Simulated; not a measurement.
# Relaxing 55SiO₂–24Al₂O₃–11BaO–11CaO (mol %) glass with density-functional theory

A 55SiO₂–24Al₂O₃–11BaO–11CaO (mol %) glass at 3.02 g/cm³. 124 atoms were held at 4000 K as a melt, then quenched to 300 K at 60 K/ps, with the pair potential of Pedone and co-workers (2006). After that the atoms were relaxed with PBE in the fixed cell. At this density PBE finds a pressure of 2.0 GPa: the cell would rather grow. The plots compare the cell that the potential left with the relaxed one, as smoothed shares.

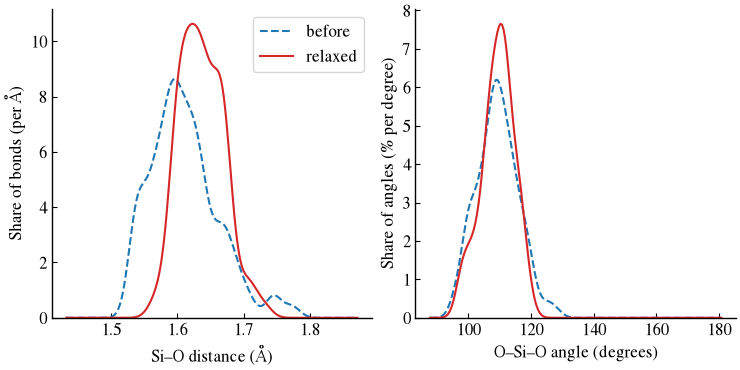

The mean Si–O bond goes from 1.611 to 1.637 Å, and its spread from 0.051 to 0.033 Å. The O–Si–O angles average 109.3° before and 109.4° after, with standard deviations of 6.5° and 5.1°. The relaxation frees 87 meV per atom; the start was a snapshot at 300 K, so about 39 meV of it is heat, and part of the first spread is thermal motion. No Si atom changes its number of O neighbours.

Unless a measurement is named, the values are calculated.

Run times and hardware (PBE, Ba4Ca4Al18Si21O77, 124 atoms, k-mesh 1×1×1, cutoff 420 eV), all on 4 threads of Arm Neoverse V2, shared host:

| run | wall time |
| --- | --- |
| SCF | 17 s |
| relaxation of atoms | 4.5 min |
